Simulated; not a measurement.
**Run report: CH, geometry relaxation**

The run: geometry relaxation of CH, multiplicity 2. Method and program: PBE0/def2-SVP, UKS.

Figures and captions count atoms from 1; the log counts them from 0 in places.

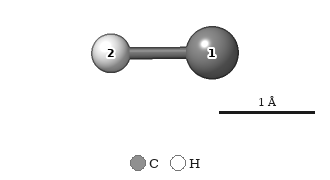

Figure 1. The input geometry (ball-and-stick view, seen on its broad side; atoms are numbered from 1 in the order of the input).

Results in brief:

```json
{"quantity": "outcome", "value": "converged"}
{"quantity": "total energy", "value": "−38.392350 hartree"}
{"quantity": "basis functions", "value": "19"}
{"quantity": "largest force", "value": "0.001 eV/Å"}
{"quantity": "⟨S²⟩", "value": "0.929"}
{"quantity": "SCF solution under orbital rotations", "value": "stable"}
{"quantity": "dipole moment", "value": "1.47 D"}
{"quantity": "hardware", "value": "1 thread of Arm Neoverse V2, 112 GiB of memory available, shared host"}
{"quantity": "wall time", "value": "1.6 s"}
{"quantity": "peak memory", "value": "0.082 GiB"}
```

Remarks:

⟨S²⟩ is 0.93 against 0.75 for a pure state: the solution is spin-contaminated.

Input:
```yaml
crystal:
  periodic: [false, false, false]
  atoms:
    - {symbol: C, position_ang: [1.088300, 0.340300, 1.700800]}
    - {symbol: H, position_ang: [1.661500, 0.532400, 2.579900]}
basis:
  gaussian: {orbitals: def2-SVP}
hamiltonian: {xc: pbe0}
relax: {}
magnetization: {spin_polarized: true, initial_magnetization: 1}
```

Launch command:
```bash
dft run run.yaml --threads 1 --pin off --max-ram 3480MiB --events-out events.jsonl --progress --plain --runs-dir runs
```

What the program printed:
```
The last accepted step is kept in runs//last_step.txt (removed where the run ends without a failure and the disk answers)
Functional definition: PBE0
  name "PBE0"
  parameter a = 0.25
  parameter kappa = 0.804
  parameter beta = 0.06672455060314922
  exchange = (1 - a)*pbe_x(kappa = kappa, mu = beta*pi^2/3) + a*exact_x
  correlation = pbe_c(beta = beta)
219 factors; integrals over basis functions are off by at most 1.2e-4 eV
mean field evaluation 1: about -1044.3803 eV, gradient 6.1e0 eV
mean field evaluation 2: about -1044.5519 eV, gradient 3.2e0 eV
mean field evaluation 4: about -1044.6182 eV, gradient 4.3e-2 eV
mean field evaluation 8: about -1044.6175 eV, gradient 2.9e-4 eV
mean field evaluation 16: about -1044.6441 eV, gradient 1.4e-2 eV
mean field evaluation 32: about -1044.6441 eV, gradient 5.0e-6 eV
mean field -1044.64413493 eV, -38.3899638734 hartree, gradient 5.0e-6 eV, S^2 0.961044; 4 other end points of the search recorded, 0 dependent functions left out
the calculation of the forces begins
reference -1044.64414574 eV, -38.3899642706 hartree; 4, 3 occupied and 15, 16 virtual orbitals, 219 factors
relax step   1: F+E_penalty+E_count = -1044.64413493 eV  Δ(F+E_penalty+E_count) = +0.000e0 eV  max|allowed force component| = 1.799e0 eV/Å  Δτ_max = 0.0000 Å  (91 SCF iters, accepted)
these checks for a lower state are left out or cut short: starts, cluster_reference, orbital_swaps, neighbouring_geometries, increment
219 factors; integrals over basis functions are off by at most 1.3e-4 eV
mean field -1044.70324357 eV, -38.3921360759 hartree, gradient 7.5e-6 eV, S^2 0.939370; 0 other end points of the search recorded, 0 dependent functions left out
the calculation of the forces begins
reference -1044.70325432 eV, -38.3921364708 hartree; 4, 3 occupied and 15, 16 virtual orbitals, 219 factors
relax step   2: F+E_penalty+E_count = -1044.70324357 eV  Δ(F+E_penalty+E_count) = -5.911e-2 eV  max|allowed force component| = 4.929e-1 eV/Å  Δτ_max = 0.0218 Å  (32 SCF iters, accepted)
these checks for a lower state are left out or cut short: starts, cluster_reference, orbital_swaps, neighbouring_geometries, increment
219 factors; integrals over basis functions are off by at most 1.4e-4 eV
mean field -1044.70898021 eV, -38.3923468935 hartree, gradient 1.6e-5 eV, S^2 0.930395; 0 other end points of the search recorded, 0 dependent functions left out
the calculation of the forces begins
reference -1044.70899094 eV, -38.3923472878 hartree; 4, 3 occupied and 15, 16 virtual orbitals, 219 factors
relax step   3: F+E_penalty+E_count = -1044.70898021 eV  Δ(F+E_penalty+E_count) = -5.737e-3 eV  max|allowed force component| = 5.141e-2 eV/Å  Δτ_max = 0.0088 Å  (29 SCF iters, accepted)
these checks for a lower state are left out or cut short: starts, cluster_reference, orbital_swaps, neighbouring_geometries, increment
219 factors; integrals over basis functions are off by at most 1.4e-4 eV
mean field -1044.70904789 eV, -38.3923493809 hartree, gradient 1.9e-6 eV, S^2 0.929252; 0 other end points of the search recorded, 0 dependent functions left out
the calculation of the forces begins
reference -1044.70905862 eV, -38.3923497752 hartree; 4, 3 occupied and 15, 16 virtual orbitals, 219 factors
relax step   4: F+E_penalty+E_count = -1044.70904789 eV  Δ(F+E_penalty+E_count) = -6.769e-5 eV  max|allowed force component| = 1.104e-3 eV/Å  Δτ_max = 0.0011 Å  (40 SCF iters, accepted)
219 factors; integrals over basis functions are off by at most 1.4e-4 eV
mean field evaluation 64: about -1044.6906 eV, gradient 4.9e-4 eV
```

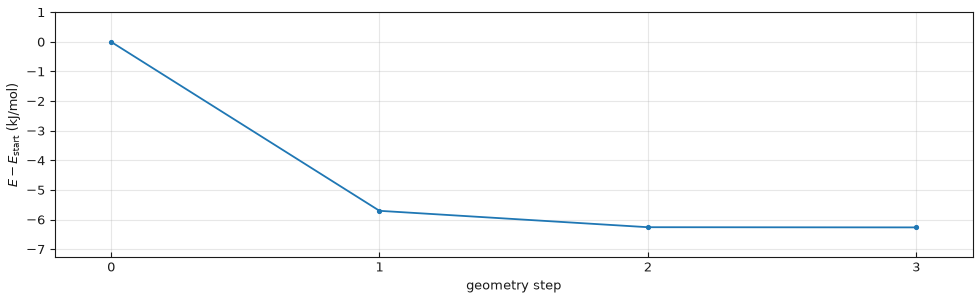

Figure 2. Progress of the relaxation, step by step (the first geometry is step 0 here and step 1 in the log).

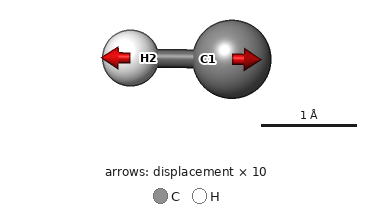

Figure 3. The starting structure with the displacements as red arrows, magnified 10 times (ball-and-stick view, seen at a tilt). The two geometries are laid on each other by the best rigid fit. Over 3 geometry steps the energy falls by 6.26 kJ/mol. Largest force component: 1.8 eV/Å at the start, 0.0011 eV/Å at the end. The largest moves after the best rigid fit, 0.032 Å, are those of C1 and H2. By element the largest moves are H 0.032 Å, C 0.032 Å. Distances before and after: C1–H2 1.067 → 1.130 Å. (Atoms are counted from 1 in the order of the input.)

```
mean field -1044.70904789 eV, -38.3923493809 hartree, gradient 1.9e-6 eV, S^2 0.929252; 5 other end points of the search recorded, 0 dependent functions left out
the calculation of the forces begins
reference -1044.70905862 eV, -38.3923497752 hartree; 4, 3 occupied and 15, 16 virtual orbitals, 219 factors
Total energy: -1044.70905862 eV, -38.3923497752 hartree
Atom 0 at     1.071276     0.334595     1.674691 Å, force     0.000720     0.000241     0.001104 eV/Å
Atom 1 at     1.678524     0.538105     2.606009 Å, force    -0.000720    -0.000241    -0.001104 eV/Å
Dipole moment:     0.175213     0.055008     0.244506 e Å
```

Trajectory as extended XYZ (Å, eV, eV/Å), 4 frames, from step=1 to step=4:
```
2
Properties=species:S:1:pos:R:3:forces:R:3 step=1 energy=-1044.64414
C     1.0883    0.3403    1.7008   -1.1731  -0.3932  -1.7992
H     1.6615    0.5324    2.5799    1.1731   0.3932   1.7992
2
Properties=species:S:1:pos:R:3:forces:R:3 step=2 energy=-1044.70324
C     1.0766    0.3364    1.6829   -0.3214  -0.1077  -0.4929
H     1.6732    0.5363    2.5978    0.3214   0.1077   0.4929
2
Properties=species:S:1:pos:R:3:forces:R:3 step=3 energy=-1044.70898
C     1.0719    0.3348    1.6756   -0.0335  -0.0112  -0.0514
H     1.6779    0.5379    2.6051    0.0335   0.0112   0.0514
2
Properties=species:S:1:pos:R:3:forces:R:3 step=4 energy=-1044.70905
C     1.0713    0.3346    1.6747    0.0007   0.0002   0.0011
H     1.6785    0.5381    2.6060   -0.0007  -0.0002  -0.0011
```

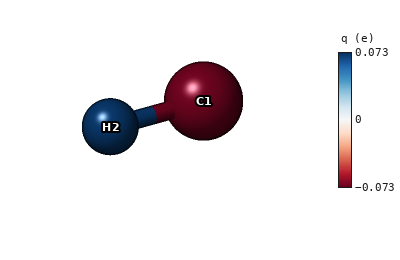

Figure 4. Mulliken charges, as the colour of each atom (ball-and-stick view, seen at a tilt; atoms are numbered from 1 in the order of the input). By element: C −0.07 and H +0.07 e.
